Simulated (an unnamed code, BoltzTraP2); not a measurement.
# Carriers in Rb3SI (invented, antiperovskite type)

Wanted: the gap, valleys, effective masses and constant-relaxation-time transport of Rb3SI (invented, antiperovskite type).

Program: the unnamed code. Level of theory: DFT LDA, scalar-relativistic, plane waves, PAW. Results are calculated unless marked as measured.

### 1. Starting point

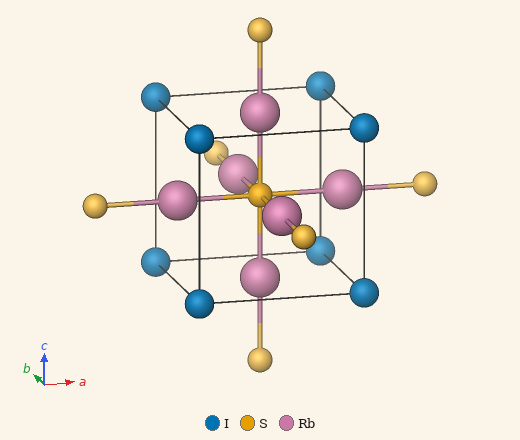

The starting structure, seen slightly off an axis (iodine blue, sulfur orange, rubidium pink). Some periodic images of atoms are drawn too.

### 2. A first look on a coarse mesh

A cheap first run: it tells metal from semiconductor and sets the mesh and the occupations of what follows.

File input.yaml:

```yaml
crystal:
  lattice:
    - [6.72, 0.0, 0.0]
    - [0.0, 6.72, 0.0]
    - [0.0, 0.0, 6.72]
  atoms:
    - { symbol: I, position: [0.0, 0.0, 0.0] }
    - { symbol: S, position: [0.5, 0.5, 0.5] }
    - { symbol: Rb, position: [0.5, 0.5, 0.0] }
    - { symbol: Rb, position: [0.5, 0.0, 0.5] }
    - { symbol: Rb, position: [0.0, 0.5, 0.5] }
kpoints:
  mp_grid: { grid: [4, 4, 4] }
hamiltonian:
  xc: lda
scf:
  occupations: { method: gaussian, width: 0.1 }
output:
  forces: true
  stress: true
  eigenvalues: true
```

The run is started by

```console
> dft run input.yaml --threads 4 --pin off --max-ram 9216MiB --backend cpu --events-out ev --progress --plain --runs-dir out
```

Numbers of over 12 decimals in the logs are rounded to 6 here.

The program printed:

```text
Engine: dft, x86_64-unknown-linux-gnu
Pseudopotentials: kind: paw
Pseudopotential: I, paw, valence charge 17, recommended cutoff 420 eV (normal), I.paw
Pseudopotential: S, paw, valence charge 6, recommended cutoff 420 eV (normal), S.paw
Pseudopotential: Rb, paw, valence charge 9, recommended cutoff 420 eV (normal), Rb.paw
Functional definition: SPW92
  exchange = slater_x
  correlation = pw_c
Crystal: 5 atoms, lattice volume = 303.464 Å³
Basis set: ecut = 420 eV, 6031 PW (Γ)
Bands: 30, of which v1, the nominal top of the filled ones, is band 25 counted from 1 (24 counted from 0)
Symmetry: 48 space group operations
Space group: Pm-3m (ITA 221), of the structure as read, at distance tolerance 6.7e-5 Å
k-points: 10 of 64
Non-local potential: I, projectors of the file, l = 0: 2, l = 1: 2, l = 2: 2, l = 3: 2
Non-local potential: S, projectors of the file, l = 0: 2, l = 1: 2, l = 2: 2
Non-local potential: Rb, projectors of the file, l = 0: 3, l = 1: 2, l = 2: 2
PAW form: soft (Blöchl's): semilocal exchange-correlation on the pseudo side does not see the compensation charge
PAW frozen core: I, regenerated for the run's functional, and the local potential with it (the file was generated under x = pbe(κ = 0.804, μ = 0.219515), c = pbe(β = 0.066725))
PAW frozen core: S, regenerated for the run's functional, and the local potential with it (the file was generated under x = pbe(κ = 0.804, μ = 0.219515), c = pbe(β = 0.066725))
PAW frozen core: Rb, regenerated for the run's functional, and the local potential with it (the file was generated under x = pbe(κ = 0.804, μ = 0.219515), c = pbe(β = 0.066725))
PAW one-centre angular grid: I, 590 points (default); XC on 64 Gauss nodes
PAW one-centre angular grid: S, 110 points (default); XC on 64 Gauss nodes
PAW one-centre angular grid: Rb, 110 points (default); XC on 64 Gauss nodes
Initial density: superposition of atomic densities (neutral atoms: chi_scale 0, normalization atom), corrected by the library's trained network
Initial wavefunctions: pseudopotential atomic-orbital guess
Functional: x = slater, c = lda
SCF iter   1: F=—  HF=-17742.609499 eV  |F-HF|=—  |Δ(HF+E_count)|=         —  Δρ=3.73e-3  dr2=3.87e-2  ethr=1.77e-3  ⟨swp⟩=9.1  Hψ=1390  notcnv=0
preconditioner: auto → Resta (q_TF=auto, 2.020 Å⁻¹)  ε∞=2.3  [insulator: Δε(μ)=1.082 eV  Ē_g=10.902 eV  σ=0.100 eV  W_gap=1.00  n_scr=32 (ndim 8)  ℏωp=12.4 eV  f_vac=0.259  D(μ)=0.00/eV (n_scr^D=0)  ε∞_Penn≈2.3]
SCF iter   2: F=—  HF=-17742.603926 eV  |F-HF|=—  |Δ(HF+E_count)|=   5.57e-3  Δρ=1.93e-3  dr2=9.85e-3  ethr=7.74e-5  ⟨swp⟩=2.2  Hψ=454  notcnv=0
SCF iter   3: F=—  HF=-17742.603296 eV  |F-HF|=—  |Δ(HF+E_count)|=   6.30e-4  Δρ=6.42e-4  dr2=2.75e-3  ethr=1.97e-5  ⟨swp⟩=2.0  Hψ=360  notcnv=0
automatic band count: iteration 3 solves 29 bands in place of 30: the levels show a gap, and the empty bands left out lie too high to hold charge; the band table lists the bands solved (type scf.n_extra_bands for more)
SCF iter   4: F=—  HF=-17742.602927 eV  |F-HF|=—  |Δ(HF+E_count)|=   3.69e-4  Δρ=1.47e-4  dr2=1.05e-4  ethr=5.51e-6  ⟨swp⟩=2.1  Hψ=409  notcnv=0
SCF iter   5: F=—  HF=-17742.602958 eV  |F-HF|=—  |Δ(HF+E_count)|=   3.09e-5  Δρ=4.67e-5  dr2=9.29e-6  ethr=2.11e-7  ⟨swp⟩=2.2  Hψ=484  notcnv=0
SCF iter   6: F=—  HF=-17742.602897 eV  |F-HF|=—  |Δ(HF+E_count)|=   6.07e-5  Δρ=1.16e-5  dr2=4.75e-7  ethr=1.86e-8  ⟨swp⟩=2.0  Hψ=430  notcnv=0
SCF iter   7: F=-17742.602898 eV  HF=-17742.602898 eV  |F-HF|=1.42e-9  |Δ(HF+E_count)|=   5.45e-7  Δρ=1.98e-6  dr2=1.21e-8  ethr=2.00e-10  ⟨swp⟩=9.0  Hψ=1567  notcnv=0
SCF 1 converged in 7 iterations: F = -17742.602898 eV  dr2 = 1.21e-8
  greatest PAW one-centre occupation: 1.000 electrons in one spin orbital (limit 2), on the I atom at site 0 (counted from 0), in its partial waves of l = 2
SCF converged after 7 iterations
Free energy (F): -17742.602898 eV
Harris-Foulkes:  -17742.602898 eV  (|F-HF|=1.42e-9)
Internal energy: -17742.602898 eV  (E = F + TS)
E sigma→0 (E₀):  -17742.602898 eV
Fermi energy:    1.865401 eV
--- Per-component energies (eV) ---
  E_band       = -787.505196
  E_kinetic    = 870.838136
  E_local      = -4776.460767  (includes V_loc(G=0)·N_el)
  E_nonlocal   = 475.502296
  E_hartree    = 1905.024999
  E_xc         = -608.034152
  E_vxc        = -622.060415  (∫ρ·V_xc dr)
  E_paw        = -12799.731397  (= ΣΔE_a)
  E_vpaw       = -545.372939  (= ΣTr[D̂ρ^β])
  E_aug_tail   = 0.000080  (compensation charges beyond the density's cutoff)
  E_ewald      = -2811.490284
  E_core_change = 1.748190  (= ΣΔE_core)
  E_smearing   = -0.000000  (= −TS)
  E_closure    = -0.000000  (closes the sum)
  Σ components = -17742.602898   (vs F -17742.602898, Δ=0.00e0)
--- Forces (eV/Å), atoms counted from 1 ---
  atom   1  I     -0.00000000    -0.00000000    -0.00000000
  atom   2  S      0.00000000    -0.00000000    -0.00000000
  atom   3  Rb     0.00000000     0.00000000    -0.00000000
  atom   4  Rb     0.00000000     0.00000000     0.00000000
  atom   5  Rb     0.00000000     0.00000000     0.00000000
  max |Σ_I F_I| component: 5.21e-30 eV/Å
--- Stress (GPa, compression-positive) ---
       -2.077845      -0.000000       0.000000
       -0.000000      -2.077845       0.000000
        0.000000       0.000000      -2.077845
  P = ⅓ Tr σ = -2.0778 GPa (-20.778 kbar)
--- Band table (eV; the first three rows and the last of 10) ---
  k-point 0: bands = [... 21 lower, -0.3183, 1.3192, 1.3192, 1.3192, 2.4006, 4.2598, 4.2598, 5.2538]
  k-point 1: bands = [... 21 lower, -0.3221, 0.9882, 1.2877, 1.2877, 2.8680, 4.3716, 4.5281, 5.4069]
  k-point 2: bands = [... 21 lower, -0.3259, 0.7260, 1.2574, 1.2574, 3.6553, 3.9379, 4.9853, 5.6717]
  k-point 9: bands = [... 21 lower, -0.3947, 0.6550, 0.6550, 0.6550, 4.7376, 4.7376, 4.7376, 4.9732]
```

Elapsed: 1.6 s, on 4 threads of Intel Xeon Platinum 8259CL at 2.50GHz (Skylake/Cascade Lake), shared host; peak memory 0.63 GiB; 5.2 s of CPU time.

Reading the cycles: dr2 is the Hartree energy of the density residual (eV), the measure of convergence; HF is the Harris–Foulkes estimate of the energy, which meets the free energy F at convergence.

Numbers from this step:

* free energy: -17742.6029 eV
* pressure: -2.078 GPa
* energy per atom: -3548.5206 eV
* volume per atom: 60.69 Å³
* VBM k: 0, 0, 0
* CBM k: 0, 0, 0
* gap on the ground-state mesh: 1.081 eV
* direct gap on the ground-state mesh: 1.081 eV

The cell starts stretched (-2.1 GPa), and the mesh shows a gap of 1.08 eV.

### 3. Relaxing the structure, k-mesh 4×4×4

Band edges move by tens of meV for each per cent of volume, so cell and ions are relaxed before anything is read from the bands.

Edit input.yaml of step 2 so:

```diff
@@ -16,3 +16,3 @@
 scf:
-  occupations: { method: gaussian, width: 0.1 }
+  occupations: { method: gaussian, width: 0.02 }
 output:
@@ -21 +21,6 @@
   eigenvalues: true
+relax:
+  adjacent_minimum: "off"
+  f_tol: 0.005
+  max_steps: 80
+  cell: { stress_tol: 0.05 }
```

The program printed:

```text
[...]
Crystal: 5 atoms, lattice volume = 303.464 Å³
Basis set: ecut = 420 eV, 6031 PW (Γ)
Bands: 30, of which v1, the nominal top of the filled ones, is band 25 counted from 1 (24 counted from 0)
Symmetry: 48 space group operations
[...]
k-points: 10 of 64
[...]
SCF iter   1: F=—  HF=-17742.609510 eV  |F-HF|=—  |Δ(HF+E_count)|=         —  Δρ=3.73e-3  dr2=3.87e-2  ethr=1.77e-3  ⟨swp⟩=10.3  Hψ=1487  notcnv=0
[...]
SCF iter   7: F=-17742.602898 eV  HF=-17742.602898 eV  |F-HF|=1.10e-9  |Δ(HF+E_count)|=   5.52e-7  Δρ=2.03e-6  dr2=1.29e-8  ethr=2.00e-10  ⟨swp⟩=12.2  Hψ=1757  notcnv=0
SCF 1 converged in 7 iterations: F = -17742.602898 eV  dr2 = 1.29e-8
[...]
relax step   1: F+E_penalty+E_count = -17742.60289770 eV  Δ(F+E_penalty+E_count) = +0.000e0 eV  max|allowed force component| = 1.567e-29 eV/Å  Δτ_max = 0.0000 Å  P = -2.078 GPa  Ω = 303.464 Å³  (7 SCF iters, dr2 threshold 1.00e-7 eV, accepted)
Crystal: 5 atoms, lattice volume = 284.600 Å³
Basis set: ecut = 420 eV, 5497 PW (Γ)
[...]
iter 1 solved again at ethr=1.36e-4 eV; its pass at ethr=3.10e-3 eV (dr2=6.80e-2 eV) is discarded
[...]
SCF iter   7: F=-17742.837518 eV  HF=-17742.837518 eV  |F-HF|=2.87e-8  |Δ(HF+E_count)|=   1.08e-6  Δρ=1.59e-6  dr2=1.47e-8  ethr=1.00e-9  ⟨swp⟩=11.0  Hψ=1574  notcnv=0
SCF 2 converged in 7 iterations: F = -17742.837518 eV  dr2 = 1.47e-8
relax step   2: F+E_penalty+E_count = -17742.83751777 eV  Δ(F+E_penalty+E_count) = -2.346e-1 eV  max|allowed force component| = 2.654e-30 eV/Å  Δτ_max = 0.0000 Å  P = -1.877 GPa  Ω = 284.600 Å³  energy of the carried Pulay correction = +6.355e-4 eV  (7 SCF iters, dr2 threshold 5.00e-7 eV, accepted)
Crystal: 5 atoms, lattice volume = 244.160 Å³
Basis set: ecut = 420 eV, 4801 PW (Γ)
[...]
SCF iter   7: F=-17743.207256 eV  HF=-17743.207256 eV  |F-HF|=2.37e-7  |Δ(HF+E_count)|=   2.05e-6  Δρ=6.29e-6  dr2=1.70e-7  ethr=1.00e-9  ⟨swp⟩=11.5  Hψ=1821  notcnv=0
SCF 3 converged in 7 iterations: F = -17743.207256 eV  dr2 = 1.70e-7
relax step   3: F+E_penalty+E_count = -17743.20725598 eV  Δ(F+E_penalty+E_count) = -3.697e-1 eV  max|allowed force component| = 5.637e-30 eV/Å  Δτ_max = 0.0000 Å  P = -0.866 GPa  Ω = 244.160 Å³  energy of the carried Pulay correction = +2.146e-3 eV  (7 SCF iters, dr2 threshold 5.00e-7 eV, accepted)
[...]
relax step   4: F+E_penalty+E_count = -17743.24137997 eV  Δ(F+E_penalty+E_count) = -3.412e-2 eV  max|allowed force component| = 5.558e-30 eV/Å  Δτ_max = 0.0000 Å  P = +0.627 GPa  Ω = 217.762 Å³  energy of the carried Pulay correction = +3.259e-3 eV  (7 SCF iters, dr2 threshold 5.00e-7 eV, accepted)
[...]
relax step   5: F+E_penalty+E_count = -17743.25773894 eV  Δ(F+E_penalty+E_count) = -1.636e-2 eV  max|allowed force component| = 9.154e-31 eV/Å  Δτ_max = 0.0000 Å  P = -0.077 GPa  Ω = 228.114 Å³  energy of the carried Pulay correction = +2.809e-3 eV  (6 SCF iters, dr2 threshold 5.00e-7 eV, accepted)
[...]
relax step   6: F+E_penalty+E_count = -17743.25809104 eV  Δ(F+E_penalty+E_count) = -3.521e-4 eV  max|allowed force component| = 4.828e-29 eV/Å  Δτ_max = 0.0000 Å  P = -0.005 GPa  Ω = 226.937 Å³  energy of the carried Pulay correction = +2.859e-3 eV  (6 SCF iters, dr2 threshold 1.47e-8 eV, accepted)
[...]
SCF iter   6: F=-17743.256063 eV  HF=-17743.256063 eV  |F-HF|=0.00e0  |Δ(HF+E_count)|=  8.73e-11  Δρ=6.64e-8  dr2=8.37e-12  ethr=1.00e-12  ⟨swp⟩=4.9  Hψ=1405  notcnv=0
SCF 7 converged in 6 iterations: F = -17743.256063 eV  dr2 = 8.37e-12
relax step   7: F+E_penalty+E_count = -17743.25606292 eV  Δ(F+E_penalty+E_count) = +2.028e-3 eV  max|allowed force component| = 4.849e-29 eV/Å  Δτ_max = 0.0000 Å  P = -0.010 GPa  Ω = 226.937 Å³  stress off target by 9.94e-3 GPa  SCF on the basis re-selected at this cell (its energy is not comparable with the rows above)  (6 SCF iters)
basis re-selected at this cell: Δ(F+E_penalty+E_count) = +2.028e-3 eV, ΔP = -0.005 GPa vs the last step (what re-selecting the basis moved, of the pressure what is left beyond the Pulay correction that the steps carried, after the strain that the cell walked since its last selection, with what the two solves' SCF thresholds leave and, on support functions, any second-order correction that the steps lacked; it is no m [...]
SCF converged after 6 iterations
Free energy (F): -17743.256063 eV
[...]
Internal energy: -17743.256063 eV  (E = F + TS)
E sigma→0 (E₀):  -17743.256063 eV
Fermi energy:    3.781365 eV
[...]
--- Stress (GPa, compression-positive) ---
       -0.009940       0.000000       0.000000
        0.000000      -0.009940       0.000000
        0.000000       0.000000      -0.009940
  P = ⅓ Tr σ = -0.0099 GPa (-0.099 kbar)
--- Band table (eV; the first three rows and the last of 10) ---
  k-point 0: bands = [... 21 lower, 1.0233, 3.2705, 3.2705, 3.2705, 4.2918, 5.8760, 5.8760, 6.8529, ... 1 higher]
  k-point 1: bands = [... 21 lower, 1.0032, 2.6974, 3.2049, 3.2049, 4.8937, 6.2080, 6.2383, 7.0448, ... 1 higher]
  k-point 2: bands = [... 21 lower, 0.9833, 2.2375, 3.1451, 3.1451, 5.6518, 6.4195, 6.7185, 7.3850, ... 1 higher]
  k-point 9: bands = [... 21 lower, 0.9027, 2.0425, 2.0425, 2.0425, 6.7439, 6.7439, 6.7439, 6.9391, ... 1 higher]
--- Relaxed structure (6 steps of the walk, 6 accepted, 1 SCFs on fresh bases) ---
  F+E_penalty+E_count = -17743.25606292 eV   max|allowed force component| = 4.849e-29 eV/Å   (the final SCF, on the basis selected at the relaxed cell)
  cell:  # Å, volume = 226.9375 Å³
    - [6.099610, 0, 0]
    - [0, 6.099610, 0.0]
    - [0, 0.0, 6.099610]
  atoms:
    - { symbol: I, position: [0, 0, 0] }
    - { symbol: S, position: [0.500000, 0.500000, 0.500000] }
    - { symbol: Rb, position: [0.500000, 0.500000, 0] }
    - { symbol: Rb, position: [0.500000, 0, 0.500000] }
    - { symbol: Rb, position: [0, 0.500000, 0.500000] }
```

The job ended after 13 s (4 threads; peak memory 0.68 GiB).

The steps of the relaxation:

```csv
step,energy less that of the first step (eV),largest force component (eV/Å),pressure (GPa),volume (Å³)
1,0.0000,0.0000,-2.08,303.46
2,-0.2346,0.0000,-1.88,284.60
3,-0.6044,0.0000,-0.87,244.16
4,-0.6385,0.0000,0.63,217.76
5,-0.6548,0.0000,-0.08,228.11
6,-0.6552,0.0000,-0.01,226.94
7*,-0.6532,0.0000,-0.01,226.94
```

Relaxation steps marked * repeat the geometry before them on a plane-wave basis chosen anew for their cell, so energy and pressure can jump there.

The run keeps the 48 symmetry operations that it works with, so distortions that break them were not tested.

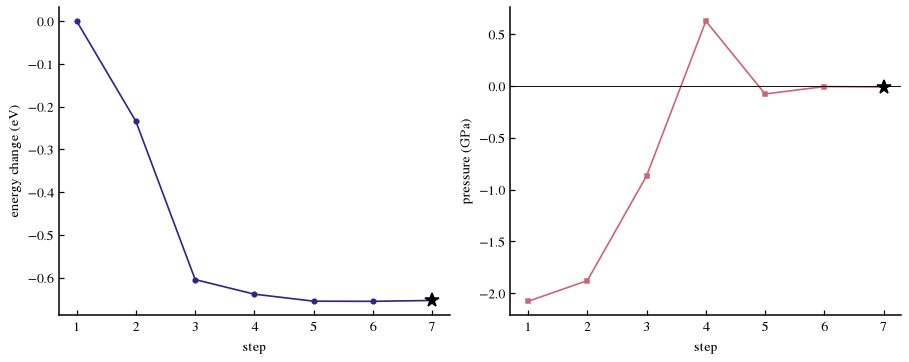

Energy and pressure along the relaxation. Stars mark steps on a basis chosen anew.

```csv
"conventional cell, symmetrised",before,after,change
a (Å),6.720,6.100,-9.2 %
b (Å),6.720,6.100,-9.2 %
c (Å),6.720,6.100,-9.2 %
volume (Å³/atom),60.69,45.39,-25.2 %
```

Final coordinates:

```cif
data_structure
_symmetry_space_group_name_H-M 'P 1'
_symmetry_Int_Tables_number 1
_cell_length_a 6.0996
_cell_length_b 6.0996
_cell_length_c 6.0996
_cell_angle_alpha 90.000
_cell_angle_beta 90.000
_cell_angle_gamma 90.000
_cell_volume 226.94
loop_
_atom_site_label
_atom_site_type_symbol
_atom_site_fract_x
_atom_site_fract_y
_atom_site_fract_z
_atom_site_occupancy
I1 I 0.00000 0.00000 0.00000 1
S2 S 0.50000 0.50000 0.50000 1
Rb3 Rb 0.50000 0.50000 0.00000 1
Rb4 Rb 0.50000 0.00000 0.50000 1
Rb5 Rb 0.00000 0.50000 0.50000 1
```

This step gave:

```
free energy                         : -17743.2561 eV
pressure                            : -0.009940 GPa
energy per atom                     : -3548.6512 eV
volume per atom                     : 45.39 Å³
gap on the ground-state mesh        : 1.021 eV
direct gap on the ground-state mesh : 1.021 eV
```

The relaxation ends with a pressure of -0.01 GPa.

### 4. Relaxation, k-mesh 6×6×6

This relaxation starts from the cell in which the run before ended, with a plane-wave basis chosen for that cell.

Edit input.yaml of step 3 so:

```diff
@@ -2,5 +2,5 @@
   lattice:
-    - [6.72, 0.0, 0.0]
-    - [0.0, 6.72, 0.0]
-    - [0.0, 0.0, 6.72]
+    - [6.0996100136, 0.0, 0.0]
+    - [0.0, 6.0996100136, 0.0]
+    - [0.0, 0.0, 6.0996100136]
   atoms:
@@ -12,3 +12,3 @@
 kpoints:
-  mp_grid: { grid: [4, 4, 4] }
+  mp_grid: { grid: [6, 6, 6] }
 hamiltonian:
```

The program printed:

```text
[...]
Crystal: 5 atoms, lattice volume = 226.937 Å³
Basis set: ecut = 420 eV, 4385 PW (Γ)
Bands: 30, of which v1, the nominal top of the filled ones, is band 25 counted from 1 (24 counted from 0)
Symmetry: 48 space group operations
[...]
k-points: 20 of 216
[...]
--- Relaxed structure (1 steps of the walk, 1 accepted, 1 SCFs on fresh bases) ---
[...]
cell:  # Å, volume = 226.9375 Å³
    - [6.0996100136, 0.0, 0.0]
    - [0.0, 6.0996100136, 0.0]
    - [0.0, 0.0, 6.0996100136]
  atoms:
    - { symbol: I, position: [0.0, 0.0, 0.0] }
    - { symbol: S, position: [0.5, 0.5, 0.5] }
    - { symbol: Rb, position: [0.5, 0.5, 0.0] }
    - { symbol: Rb, position: [0.5, 0.0, 0.5] }
    - { symbol: Rb, position: [0.0, 0.5, 0.5] }
[key lines of the parts left out:]
SCF converged after 6 iterations
Free energy (F): -17743.257716 eV
Fermi energy:    3.779874 eV
P = ⅓ Tr σ = -0.0137 GPa (-0.137 kbar)
```

It took 4.7 s on 4 threads; peak memory 0.64 GiB; 17 s of CPU time.

Little changed from the start: no atom moved by 0.005 Å and no cell edge by 0.1 %.

This step gave:

```yaml
free_energy: -17743.2577 eV
pressure: -0.01368 GPa
energy_per_atom: -3548.6515 eV
gap_on_the_ground_state_mesh: 1.024 eV
direct_gap_on_the_ground_state_mesh: 1.024 eV
```

The value for the gap on the ground-state mesh stays at 1.02 eV, as in step 3 (changed since: k-mesh 6×6×6).

### 5. Tighter thresholds

The runs that follow take small differences, which need a base closer to rest than an ordinary relaxation gives.

Edit input.yaml of step 4 so:

```diff
@@ -16,3 +16,3 @@
 scf:
-  occupations: { method: gaussian, width: 0.02 }
+  occupations: { method: fixed }
 output:
@@ -23,4 +23,4 @@
   adjacent_minimum: "off"
-  f_tol: 0.005
-  max_steps: 80
-  cell: { stress_tol: 0.05 }
+  f_tol: 0.001
+  max_steps: 60
+  cell: { stress_tol: 0.01 }
```

The program printed:

```text
[...]
Crystal: 5 atoms, lattice volume = 226.937 Å³
Basis set: ecut = 420 eV, 4385 PW (Γ)
Bands: 30, of which v1, the nominal top of the filled ones, is band 25 counted from 1 (24 counted from 0)
Symmetry: 48 space group operations
[...]
k-points: 20 of 216
[...]
--- Relaxed structure (2 steps of the walk, 2 accepted, 1 SCFs on fresh bases) ---
[...]
cell:  # Å, volume = 226.8514 Å³
    - [6.098839, 0, 0.0]
    - [0, 6.098839, 0.0]
    - [0.0, 0.0, 6.098839]
  atoms:
    - { symbol: I, position: [0, 0, 0] }
    - { symbol: S, position: [0.5, 0.5, 0.5] }
    - { symbol: Rb, position: [0.5, 0.5, 0] }
    - { symbol: Rb, position: [0.5, 0, 0.5] }
    - { symbol: Rb, position: [0, 0.5, 0.5] }
[key lines of the parts left out:]
SCF converged after 8 iterations
Free energy (F): -17743.257726 eV
Fermi energy:    3.270781 eV
P = ⅓ Tr σ = -0.0084 GPa (-0.084 kbar)
```

The job ended after 8.3 s (4 threads; peak memory 0.6 GiB).

Little changed from the start: no atom moved by 0.005 Å and no cell edge by 0.1 %.

Numbers from this step:

| Quantity | Value |
| --- | --- |
| pressure | -0.008409 GPa |
| volume per atom | 45.37 Å³ |

(Part 1 of 3 ends here.)

[Launcher and loader lines and one remark on files are left out of these logs.]

[Logs are printed without paths, hosts, clocks, repeated set-up lines and the standing remarks that a program may print on its own settings, such as how far it seeks lower states.]

[Hosts, paths, dates, database ids (printed as entryN), source tags and the programs' standing remarks are cut or masked in the printed files.]
